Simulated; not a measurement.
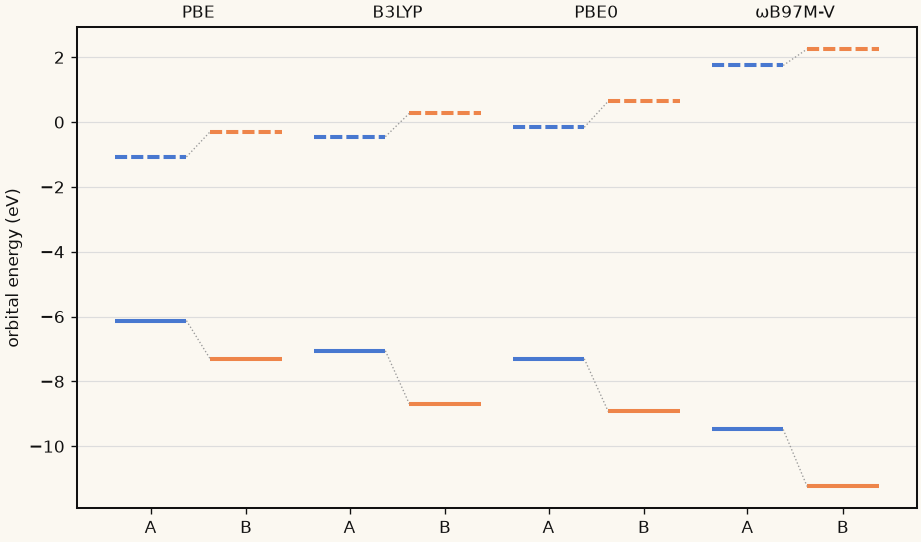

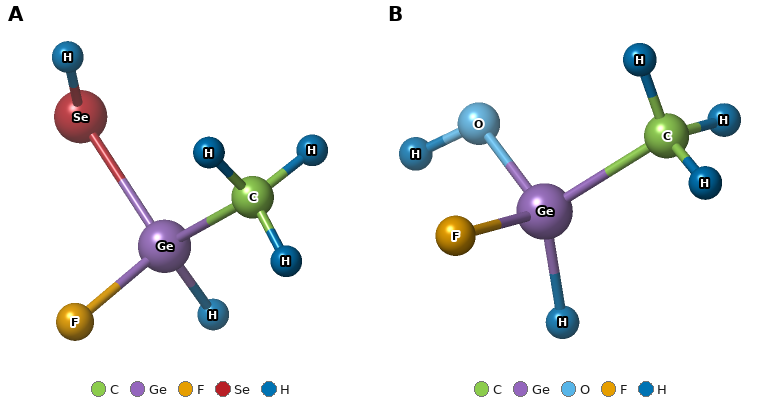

One change: A, CH₅FGeSe (SMILES [CH3][Ge@@H]([F])[SeH]), becomes B, CH₅FGeO (SMILES [CH3][Ge@H]([OH])[F]). SeH on Ge is replaced by OH. HOMO (solid) and LUMO (dashed) computed in def2-TZVPP at PBE0-D4/def2-TZVP geometries, both minima by their frequencies, gas phase. Empty levels above zero depend strongly on the basis.

What does the change do to HOMO and LUMO?

Answer. PBE: the HOMO falls by 1.19 eV, the LUMO rises by 0.78 eV, and the separation goes from 5.05 to 7.02 eV. B3LYP: the HOMO falls by 1.63 eV, the LUMO rises by 0.72 eV, and the separation goes from 6.61 to 8.96 eV. PBE0: the HOMO falls by 1.62 eV, the LUMO rises by 0.80 eV, and the separation goes from 7.14 to 9.57 eV. ωB97M-V: the HOMO falls by 1.76 eV, the LUMO rises by 0.51 eV, and the separation goes from 11.23 to 13.49 eV.

Do the functionals agree on the effect?

Answer. They agree on the direction for both levels; the HOMO shift lies between −1.76 and −1.19 eV and the LUMO shift between 0.51 and 0.80 eV, while the separations themselves differ by up to 6.5 eV between functionals.
